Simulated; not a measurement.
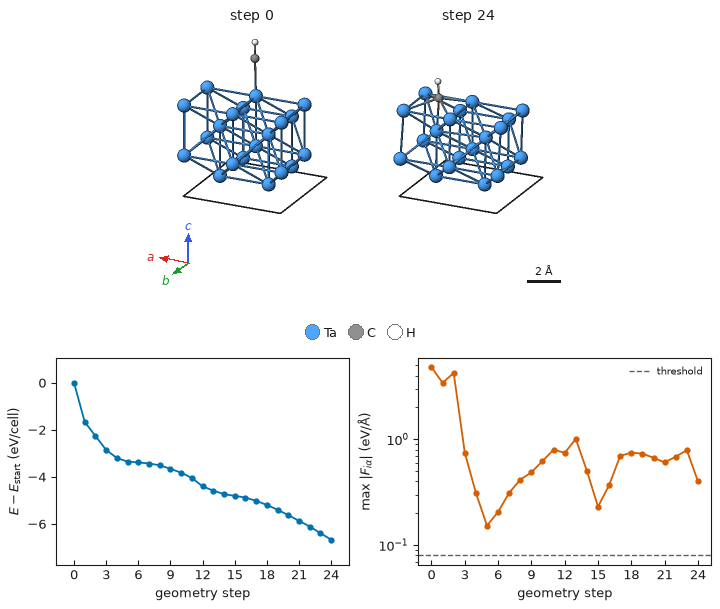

First and last geometry of a constrained relaxation of a slab of composition Ta$_{16}$HC, with the history of the run. Style: ball-and-stick. Shown: the cell of the calculation, outlined in the plane, without the vacuum (origin shifted), from a free direction.

It is CH on Ta(100), set down by a guess. The run prepares the start of a later molecular dynamics calculation, from a guessed geometry. 4 atoms are held fixed.

Theory: DFT PBEsol, scalar-relativistic, plane waves, PAW.

Input
```yaml
accuracy: low
crystal:
  lattice:
    - [6.62, 0.0, 0.0]
    - [0.0, 6.62, 0.0]
    - [0.0, 0.0, 17.965]
  atoms:
    - { symbol: Ta, position: [0.25, 0.25, 0.0556638] }
    - { symbol: Ta, position: [0.75, 0.25, 0.0556638] }
    - { symbol: Ta, position: [0.25, 0.75, 0.0556638] }
    - { symbol: Ta, position: [0.75, 0.75, 0.0556638] }
    - { symbol: Ta, position: [0.0, 0.0, 0.1477874] }
    - { symbol: Ta, position: [0.5, 0.0, 0.1477874] }
    - { symbol: Ta, position: [0.0, 0.5, 0.1477874] }
    - { symbol: Ta, position: [0.5, 0.5, 0.1477874] }
    - { symbol: Ta, position: [0.25, 0.25, 0.2399109] }
    - { symbol: Ta, position: [0.75, 0.25, 0.2399109] }
    - { symbol: Ta, position: [0.25, 0.75, 0.2399109] }
    - { symbol: Ta, position: [0.75, 0.75, 0.2399109] }
    - { symbol: Ta, position: [0.0, 0.0, 0.3320345] }
    - { symbol: Ta, position: [0.5, 0.0, 0.3320345] }
    - { symbol: Ta, position: [0.0, 0.5, 0.3320345] }
    - { symbol: Ta, position: [0.5, 0.5, 0.3320345] }
    - { symbol: C, position: [0.5052977, 0.0100755, 0.4717506] }
    - { symbol: H, position: [0.5013738, 0.016529, 0.5329808] }
basis:
  ecutwfc: 420.0
kpoints:
  mp_grid: { grid: [3, 3, 1] }
hamiltonian:
  xc: pbesol
scf:
  occupations: { method: fermi_dirac, width: 0.05 }
  lower_state_search: "off"
relax:
  f_tol: 0.08
  max_steps: 25
  adjacent_minimum: "off"
  constraints: [{ sites: [0, 1, 2, 3] }]
```

Launched with:
```bash
dft run input.yaml --threads 4 --pin off --max-ram 10240MiB --backend cpu --events-out ev --progress --plain --runs-dir out
```

### Did the run converge, and what did it change?

The relaxation stopped without meeting its thresholds, so the last structure isn't shown to be converged. It used up its limit of 25 steps. After 24 geometry steps the energy has fallen by 6.670 eV per cell of the calculation. Largest force component: 4.8 eV/Å at the start, 0.4 eV/Å at the end. The largest move is that of H18, 3.16 Å at 45° to the normal (−c side). By element the largest moves are H 3.16 Å, C 3.12 Å, Ta 0.39 Å. The cell doesn't change. Among the contacts that change: Ta15–C17 5.248 → 2.347 Å, Ta10–C17 4.743 → 2.234 Å, Ta16–C17 4.101 → 2.263 Å, Ta13–C17 4.127 → 2.420 Å. New near contacts form, among them: Ta10–C17 (4.74 → 2.23 Å), Ta13–C17 (4.13 → 2.42 Å), Ta15–C17 (5.25 → 2.35 Å), Ta16–C17 (4.10 → 2.26 Å). Bond angles that change, for instance: Ta14–C17–H18 177.7° → 109.0°.

```tsv
step	E − E(0), meV/atom	largest force component, eV/Å
0	0.00	4.8070
1	-92.34	3.4173
2	-125.56	4.2396
3	-158.46	0.7476
4	-177.60	0.3124
5	-186.03	0.1531
6	-187.85	0.2060
7	-190.49	0.3128
8	-194.68	0.4159
9	-203.06	0.4876
10	-212.19	0.6229
11	-224.59	0.7998
12	-244.42	0.7440
13	-254.55	1.0090
14	-262.86	0.5027
15	-266.95	0.2310
16	-270.85	0.3689
17	-278.75	0.6967
18	-288.32	0.7492
19	-299.73	0.7327
20	-312.37	0.6695
21	-325.93	0.6051
22	-339.32	0.6860
23	-354.77	0.7899
24	-370.53	0.4022
```

Limits of the set-up: the program's low-accuracy preset was used; the periodic images lie only 6.6 Å apart, so the values are limited by the cell's size.

The PBEsol relaxation behind this (18 atoms in its input) lasted 3.9 min of wall time on 4 threads of AMD EPYC 7B13 (Zen 3), with a peak memory of 2.1 GiB. The host was shared, so the time is rough. The program was a development build.
